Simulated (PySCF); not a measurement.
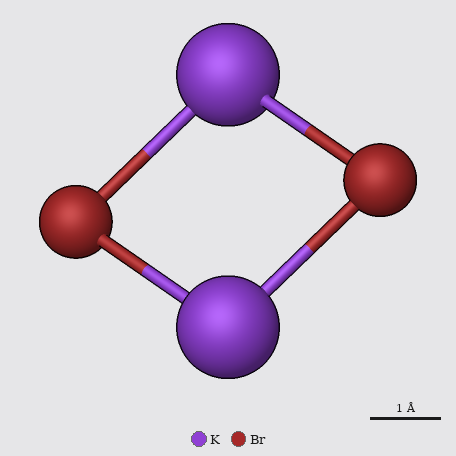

A ball-and-stick model of a molecule.

What is the molecular formula?

Answer. K₂Br₂, 4 atoms: 2 potassium and 2 bromine.

Count the bonded pairs by element.

Answer. 4 Br–K. Sticks follow a distance rule.

What is the point group of this geometry?

Answer. D2h.

How many atoms are distinct by symmetry?

Answer. 2: 2 K, 2 Br.

More results for the same structure follow; atom numbers are the same in all pictures, views and colours differ. Computed geometry: PBE0/def2-TZVP optimisation.

**Geometry**

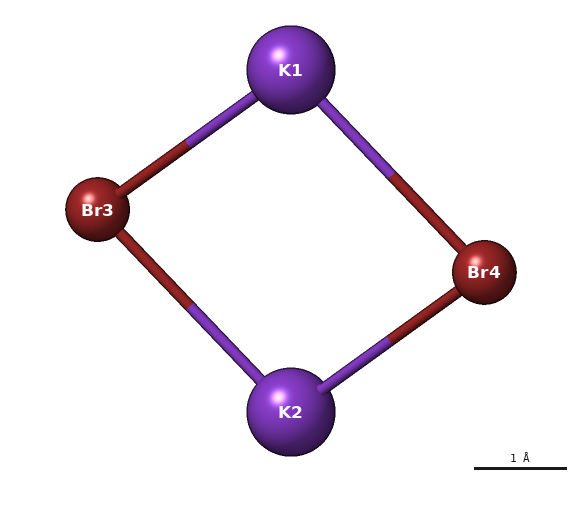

Estimate the angles Br3–K1–Br4, K1–Br3–K2.

```tsv
angle	degrees
Br3–K1–Br4	98.3
K1–Br3–K2	81.7
```

**Vibrations**

Harmonic vibrations computed with RKS-based PBE0, K def2-TZVP, Br def2-TZVP; non-relativistic; density fitting (PySCF 2.14.0) at a stationary point of the same level.

List the wavenumbers.

Answer. 6 modes: 47, 66, 141, 144, 160, 163 cm⁻¹.

**Charges**

The questions are on Mulliken charges. Method: RKS-based PBE0, K def2-TZVP, Br def2-TZVP; non-relativistic; density fitting (PySCF 2.14.0).

Give the Mulliken charges atom by atom.

```
atom  value (e)
  K1       0.74
  K2       0.74
 Br3      −0.74
 Br4      −0.74
```

**Thermal motion**

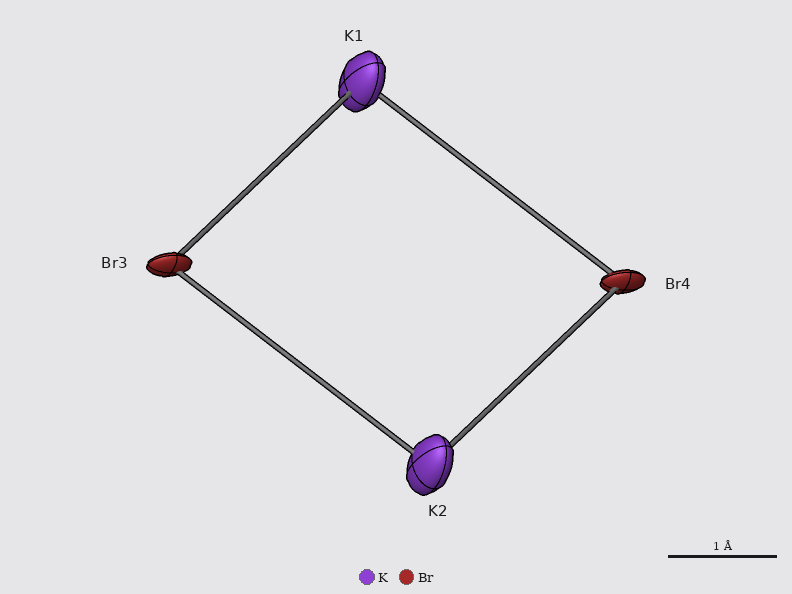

Displacement ellipsoids at the 50 % level, enlarged 1.5 times, from the internal vibrations of the free molecule (harmonic, no overall translation or rotation; no half-axis is drawn under 0.075 Å). Vibrations computed with RKS-based PBE0, K def2-TZVP, Br def2-TZVP; non-relativistic; density fitting (PySCF 2.14.0). Temperature: 298 K.

Give the displacement parameters, one line for each set of equivalent atoms.

| atom | U_eq (Å²) | rms amplitudes (Å) |
| --- | --- | --- |
| K1, K2 | 0.0148 | 0.076, 0.107, 0.165 |
| Br3, Br4 | 0.0055 | 0.037, 0.082, 0.092 |

Mulliken values depend strongly on the basis set and can even reverse the polarity of a bond.

Time and hardware: the PySCF run behind this (4 atoms in its input) needed 1.9 min on 4 threads of Intel Xeon Platinum 8488C (Sapphire Rapids). The host was shared with other jobs, which can slow a run.
